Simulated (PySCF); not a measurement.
# TiCl4 (charge −1): geometry relaxation

System: TiCl4, charge −1, multiplicity 2.
Method: PBE-D3(BJ)/ma-def2-SVP geometry optimisation, gas phase (PySCF 2.14.0).

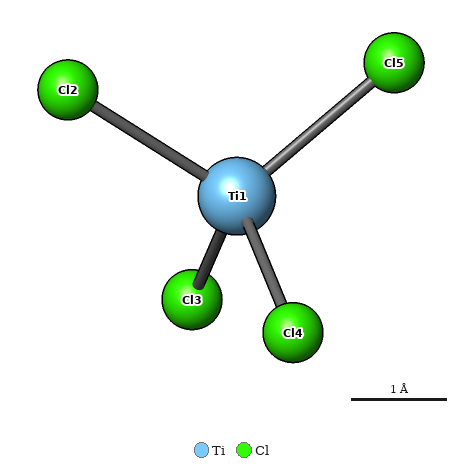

The starting structure (ball-and-stick view, seen at a tilt; atoms are numbered from 1 in the order of the input). Sticks mark near contacts. Bond lengths as drawn: Cl–Ti 2.20 Å.

Input
```
{"job": {"xc": "PBE", "basis": "ma-def2-SVP", "d3": "d3bj", "grid": 1, "kind": "geom"}, "charge": -1, "multiplicity": 2}
Ti     0.005672     0.002138    -0.014886
Cl    -0.126374     0.007810     2.183530
Cl     2.123210    -0.003250    -0.619359
Cl    -0.981616     1.800974    -0.817310
Cl    -0.992832    -1.794414    -0.804931
```

The first line tells a small driver script what to run in PySCF; the rest is the geometry in Å.

Machine: 1 CPU thread, shared host.

Launched with:
```bash
OMP_NUM_THREADS=1 python <driver script> task.json out
```

Output
```
step   0  E = -2689.00826082  max force = 0.027065
step   1  E = -2689.01753427  max force = 0.001124
step   2  E = -2689.01761193  max force = 0.000277
step   3  E = -2689.01761190  max force = 0.000222
optimisation converged
```

Trajectory as extended XYZ (Å, eV, eV/Å), 4 frames, from step=0 to step=3
```
5
Properties=species:S:1:pos:R:3:forces:R:3 step=0 energy=-73171.64180
Ti    0.0057    0.0021   -0.0149   -0.0087   0.0194   0.0255
Cl   -0.1264    0.0078    2.1835   -0.1242   0.0738   1.3917
Cl    2.1232   -0.0032   -0.6194    1.2612  -0.0707  -0.4164
Cl   -0.9816    1.8010   -0.8173   -0.5991   1.0945  -0.4459
Cl   -0.9928   -1.7944   -0.8049   -0.5291  -1.1170  -0.5550
5
Properties=species:S:1:pos:R:3:forces:R:3 step=1 energy=-73171.89414
Ti    0.0028    0.0025   -0.0043    0.0056  -0.0197   0.0077
Cl   -0.1576    0.0491    2.2929   -0.0192   0.0288  -0.0190
Cl    2.2033   -0.0435   -0.6678   -0.0578  -0.0239  -0.0027
Cl   -1.0306    1.8874   -0.8218    0.0153  -0.0287   0.0246
Cl   -0.9900   -1.8822   -0.8721    0.0561   0.0434  -0.0106
5
Properties=species:S:1:pos:R:3:forces:R:3 step=2 energy=-73171.89625
Ti    0.0021    0.0014    0.0027    0.0054  -0.0137   0.0014
Cl   -0.1840    0.0776    2.2965   -0.0026  -0.0010  -0.0064
Cl    2.1943   -0.0707   -0.6715    0.0027   0.0086   0.0086
Cl   -1.0315    1.8878   -0.8037    0.0046  -0.0082  -0.0120
Cl   -0.9534   -1.8826   -0.8969   -0.0101   0.0142   0.0085
5
Properties=species:S:1:pos:R:3:forces:R:3 step=3 energy=-73171.89625
Ti    0.0039   -0.0003    0.0034   -0.0016   0.0035   0.0038
Cl   -0.1890    0.0800    2.2961   -0.0052   0.0053  -0.0027
Cl    2.1988   -0.0686   -0.6616    0.0046  -0.0014   0.0042
Cl   -1.0254    1.8821   -0.8170    0.0044  -0.0114  -0.0058
Cl   -0.9610   -1.8793   -0.8936   -0.0022   0.0040   0.0004
```

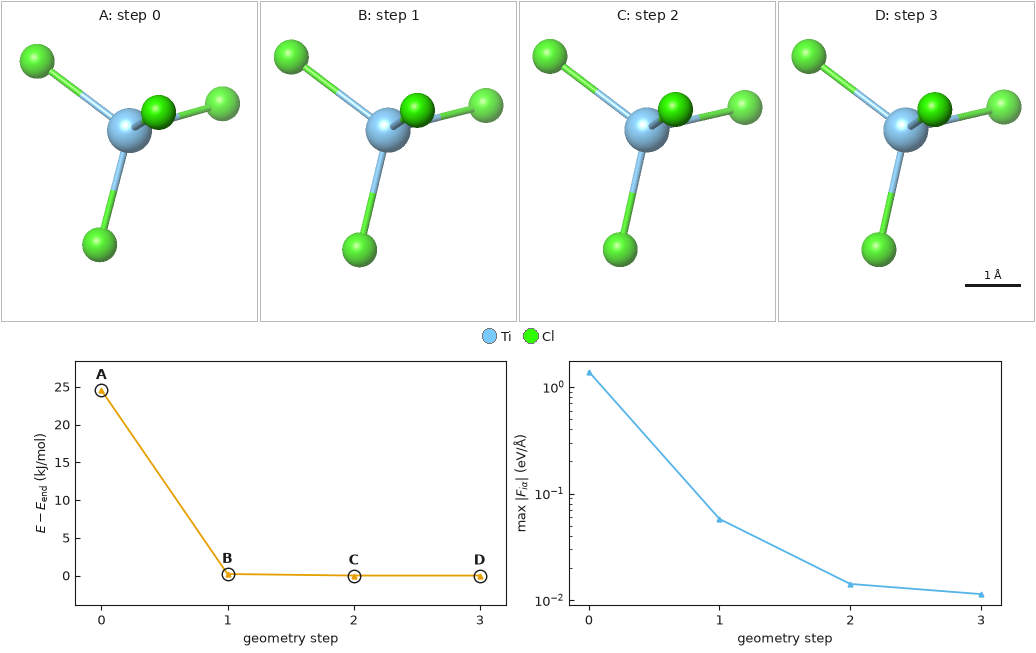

Frames of the relaxation (ball-and-stick view, seen at a tilt) above the curves, on which the letters mark them (steps are counted from 0).

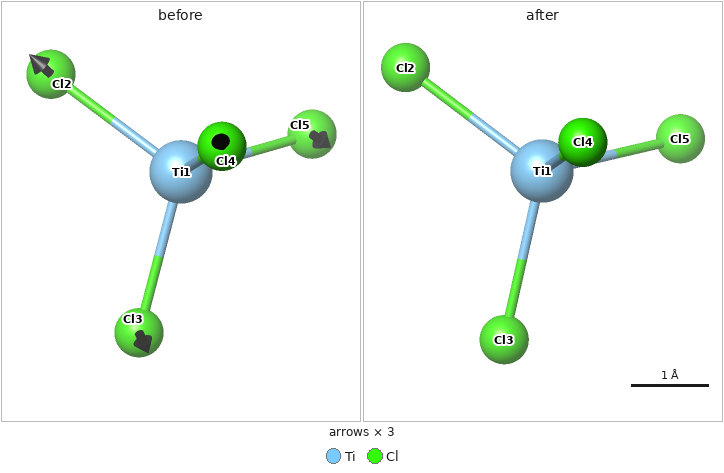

Before (left) and after (right) the relaxation, at one scale (ball-and-stick view, seen at a tilt). The black arrows give the displacements, magnified 3 times. Over 3 geometry steps the energy falls by 24.6 kJ/mol. The largest force component goes from 1.4 to 0.011 eV/Å. Cl2 moves most after the best rigid fit: 0.14 Å. Largest moves by element: Cl 0.14 Å, Ti 0.02 Å. Among the contacts that change: Ti1–Cl2 2.202 → 2.302 Å, Ti1–Cl3 2.202 → 2.294 Å. Among the angles that change: Cl3–Ti1–Cl5 109.6° → 105.3°, Cl2–Ti1–Cl4 109.5° → 106.8°, Cl2–Ti1–Cl3 109.4° → 111.7°. (Atoms are counted from 1 in the order of the input.)

Key numbers

```tsv
quantity	value
outcome	converged
total energy	−2689.017612 hartree
⟨S²⟩	0.754
point group	D2d
wall time	2.8 min
peak memory	0.57 GiB
```

Hardware used: one thread of Arm Neoverse V1. The machine was shared with other jobs.
